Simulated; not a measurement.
# Formation energy of Sb_Ga in GaN

Sb on a Ga site (Sb_Ga) in GaN (F4̄3m), in a supercell of 54 atoms. The total energies were computed with r²SCAN. Formation energies are given with chemical potentials of the pure elements. For Ga that is the Ga-rich limit. Other conditions shift all charge states alike, by an amount that depends on the compounds of Sb too. The solid line is the lowest formation energy, dotted lines continue each charge state, and the slope is the charge.

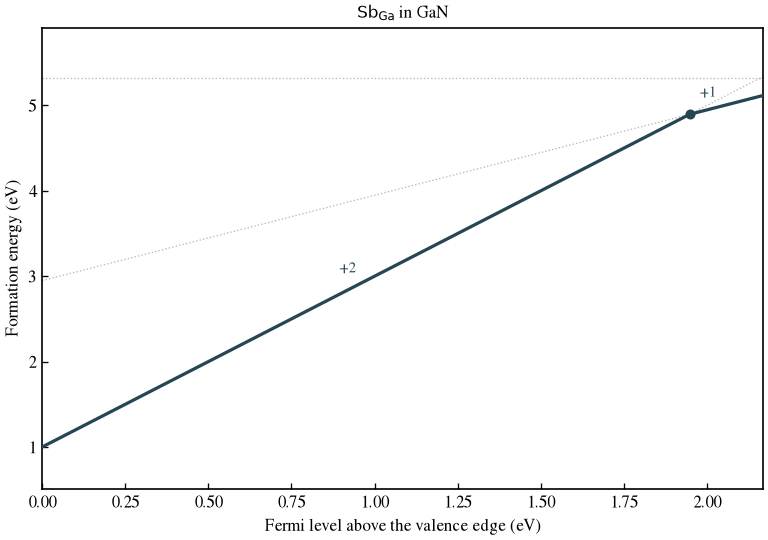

## Exercises

1. Which charge state is the lowest with the Fermi level 0.4 eV above the valence edge, and what does the defect cost there?
2. Where is the level ε(+2/+1)?
3. Does it act as a donor or an acceptor when the Fermi level is in the middle of the gap?

## Answers

1. +2, at 1.80 eV.
2. 1.95 eV above the valence edge, which is 0.22 eV below the conduction edge.
3. As a donor: it is positively charged.

Charge states from +2 to −1 were run. In charge state −1 carriers would sit in a band of the host, so it is left out. The corrections for finite cell size reach 1.42 eV. The gap is 2.17 eV in r²SCAN, as a rule still less than the measured one. Sb is taken from the pure element. If one of its compounds is more stable under these conditions, the defect costs more, by the same amount in every charge state.

Wall times in the study that this comes from, which may hold more runs than are used here, all on 4 threads of Arm Neoverse V2, shared host:

| run | level | formula | atoms | charge | k-mesh | cutoff | runs | wall time |
| --- | --- | --- | --- | --- | --- | --- | --- | --- |
| relaxation of atoms | r2SCAN, spin-polarised | Ga26SbN27 | 54 | -1 | 2×2×2 | 500 eV | 1 | 16 min |
| relaxation of atoms | r2SCAN | Ga26SbN27 | 54 | 0 | 2×2×2 | 500 eV | 1 | 6.9 min |
| relaxation of atoms | r2SCAN, spin-polarised | Ga26SbN27 | 54 | +1 | 2×2×2 | 500 eV | 1 | 9.4 min |
| relaxation of atoms | r2SCAN | Ga26SbN27 | 54 | +2 | 2×2×2 | 500 eV | 1 | 3.7 min |
| relaxation of atoms | r2SCAN, spin-polarised | Ga26SbN27 | 54 | 0 | 2×2×2 | 500 eV | 1 | 27 min |
| relaxation of atoms | r2SCAN | GaN | 2 | 0 | 6×6×6 | 500 eV | 1 | 1.2 s |
| SCF and fields at the nuclei, from a saved state | r2SCAN, spin-polarised | Ga26SbN27 | 54 | -1 | 2×2×2 | 500 eV | 1 | 1.9 min |
| SCF, from a saved state | r2SCAN | Ga26SbN27 | 54 | 0 | 2×2×2 | 500 eV | 4 | 55 to 90 s each |
| SCF and fields at the nuclei, from a saved state | r2SCAN, spin-polarised | Ga26SbN27 | 54 | +1 | 2×2×2 | 500 eV | 1 | 1.8 min |
| SCF, from a saved state | r2SCAN | Ga26SbN27 | 54 | +2 | 2×2×2 | 500 eV | 1 | 53 s |
| SCF and fields at the nuclei, from a saved state | r2SCAN, spin-polarised | Ga26SbN27 | 54 | 0 | 2×2×2 | 500 eV | 1 | 2.1 min |
| SCF and bands | r2SCAN | GaN | 2 | 0 | 6×6×6 | 500 eV | 1 | 1.4 s |
| place-levels (post-processing) | r2SCAN | Ga26SbN27 | 54 | 0 | – | – | 1 | 0.42 s |

Each time is that of one step. Some steps read the files of earlier runs, which need not all be listed here.
